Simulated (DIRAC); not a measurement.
**BrCl (bromine chloride): PBE/dyall-v2z (Levy-Leblond, uncontracted yes)**

Aim: a point of an energy scan of BrCl (bromine chloride). 

Program for the calculation: DIRAC 26.1 (patched).

18 further runs of the same task are left out: 18 set aside as unsound or not needed.

**1. The structure to begin with**

BrCl has 2 atoms, charge 0, and is taken as a singlet. As SMILES, `ClBr`.

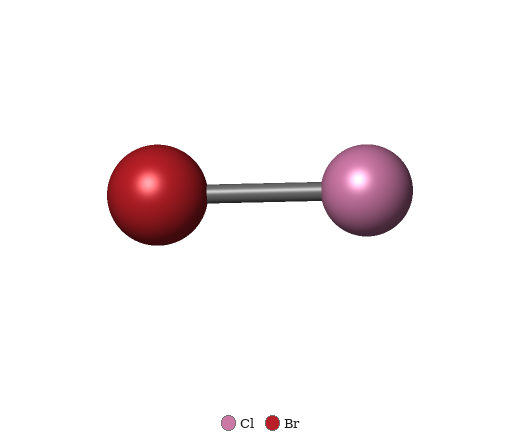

The structure, seen from a chosen angle (chlorine pink, bromine red).

**2. A point of an energy scan at PBE/dyall-v2z (Levy-Leblond, uncontracted yes)**

BrCl.mol

```
DIRAC
BrCl
dyall-v2z
C   2              A
       17.    1
Cl        0.00000000      0.00000000      0.00000000
LARGE BASIS dyall.v2z
       35.    1
Br        0.00000000      0.00000000      2.20623703
LARGE BASIS dyall.v2z
FINISH
```

scf.inp

```
! Kramers-restricted calculation
**DIRAC
.TITLE
 BrCl Levy-Leblond PBE
.WAVE FUNCTION
**HAMILTONIAN
.LEVY-LEBLOND
.DFT
PBE
**INTEGRALS
*READIN
.UNCONTRACT
**GRID
.ULTRAFINE
**WAVE FUNCTION
.SCF
**END OF INPUT
```

Launch:

```sh
$ pam --inp=scf.inp --mol=BrCl.mol --noarch --mw=163 --aw=368
```

The log of the run:

```text
[...]
It.    1    -1618.308287796      0.00D+00  0.00D+00  0.00D+00               0.03975800s   Atom. scrpot
[...]
It.   14    -3033.784030214     -2.82D-11 -8.38D-08  5.72D-09   DIIS   9    0.51800000s   LL
[...]
* Convergence after   14 iterations.
[...]
                                   TOTAL ENERGY
                                   ------------
   Charge of molecule : 0
   Electronic energy                        :    -3176.4978166263895
   Other contributions to the total energy
   Nuclear repulsion energy                 :      142.7137864120067
[...]
   Total energy                             :    -3033.7840302143827
[...]
  * Closed shell, f = 1.0000
    -480.969501267  ( 2)       -100.699359425  ( 2)        -61.803360105  ( 2)        -55.715796403  ( 2)         -9.212421286  ( 2)
      -8.448315426  ( 2)         -7.040839251  ( 2)         -6.332620575  ( 2)         -2.531648309  ( 2)         -2.509381649  ( 2)
      -0.813261363  ( 2)         -0.690655933  ( 2)         -0.413897512  ( 2)
  * Virtual eigenvalues, f = 0.0000
[...]
  * Closed shell, f = 1.0000
     -55.708504721  ( 2)         -7.023225088  ( 2)         -6.309984029  ( 2)         -2.525988872  ( 2)         -0.336182928  ( 2)
      -0.258490080  ( 2)
  * Virtual eigenvalues, f = 0.0000
       0.410450603  ( 2)          0.491658018  ( 2)          0.518253274  ( 2)          0.760783043  ( 2)          3.551509139  ( 2)
[...]
  * Closed shell, f = 1.0000
     -55.708504721  ( 2)         -7.023225088  ( 2)         -6.309984029  ( 2)         -2.525988872  ( 2)         -0.336182928  ( 2)
      -0.258490080  ( 2)
  * Virtual eigenvalues, f = 0.0000
       0.410450603  ( 2)          0.491658018  ( 2)          0.518253274  ( 2)          0.760783043  ( 2)          3.551509139  ( 2)
[...]
  * Closed shell, f = 1.0000
      -2.509381649  ( 2)
  * Virtual eigenvalues, f = 0.0000
       0.509098671  ( 2)          0.657999187  ( 2)          3.539245064  ( 2)         14.181737975  ( 2)         47.160631273  ( 2)
     155.001412020  ( 2)        590.128717145  ( 2)
[...]
* HOMO - LUMO gap:
    E(LUMO) :    -0.17661199 au (symmetry A1 )
  - E(HOMO) :    -0.25849008 au (symmetry B2 )
  ------------------------------------------
    gap     :     0.08187809 au
[...]
```

It took 7.5 s on 1 thread of Arm Neoverse V1, shared host; peak memory 0.074 GiB.

**3. Outcome**

At PBE/dyall-v2z (Levy-Leblond, uncontracted yes):

| quantity | value |
| --- | --- |
| total energy | -3033.78403 Eh |
| HOMO energy | -7.03 eV |
| LUMO energy | -4.81 eV |
| HOMO–LUMO gap | 2.23 eV |
